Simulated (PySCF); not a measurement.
C6H11OP

Input

```
{"job": {"kind": "nmr", "xc": "PBE0", "basis": "pcSseg-1"}, "charge": 0, "multiplicity": 1}
C      3.126171     0.199453    -0.127402
C      1.830480    -0.243921     0.413104
C      1.280217    -1.305770     1.028865
P      0.133037     0.076483     0.930417
O     -0.258373     0.921189     2.067325
C     -1.123602    -0.112114    -0.412299
C     -1.444999     1.276966    -0.941003
C     -2.335427    -0.784346     0.215082
H      3.892522    -0.554052     0.051102
H      3.423325     1.134243     0.347296
H      3.046377     0.382830    -1.199005
H      1.591033    -2.272036     1.374052
H     -0.691316    -0.741139    -1.193598
H     -2.239257     1.232614    -1.684836
H     -1.772102     1.912177    -0.119274
H     -0.563868     1.729970    -1.393656
H     -2.075493    -1.778851     0.575697
H     -3.146562    -0.871212    -0.506397
H     -2.681965    -0.193235     1.061486
```

Run with:

```sh
OMP_NUM_THREADS=1 python probes_run.py task.json out
```

Geometry: GFN2-xTB.

Level of theory: PBE0/pcSseg-1, SCF density, gas phase, non-relativistic in PySCF.

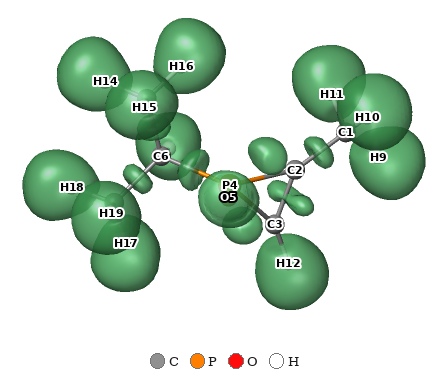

Figure 1. Isosurface of the ELF at 0.85 (green), seen at a tilt. Only the valence region is drawn (cores and ρ < 0.01 e/Å³ removed).

What do the ELF domains correspond to?

Answer. At this value the surface marks out four regions between bonded C–C atoms (shared pairs), three regions between bonded C–P atoms (shared pairs), eleven regions around hydrogen nuclei and one lobe on O, pointing away from the bonds (lone pairs, which may merge into one lobe). Profiles from the grid: C–C (1.35 Å): the ELF peaks at about 0.90 between the atoms (a short, multiple covalent bond). P–O (1.47 Å): the ELF peaks at about 0.80 between the atoms (a polar covalent bond).

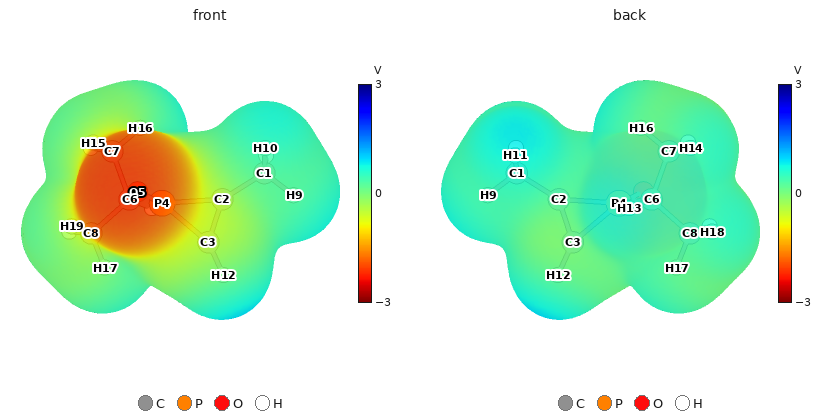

Figure 2. The electrostatic potential painted on the density surface at 0.001 e/bohr³, seen from the front and from behind; the colour scale runs from red (negative) to blue (positive).

Which sites attract a positive test charge, and which a negative one?

Answer. A positive charge is drawn to the negative regions and a negative charge to the positive ones. The most negative region (about −2.1 V) lies over O5, the most positive (about +0.9 V) over H11 and H12. O5 is a likely acceptor of a hydrogen bond.

What dipole moment does the calculation give?

Answer. Its dipole moment is 4.11 D.

Time and hardware: the PBE0/pcSseg-1 NMR shielding run behind this (19 atoms in its input) took 2.1 min of wall time on one thread (processor not recorded).
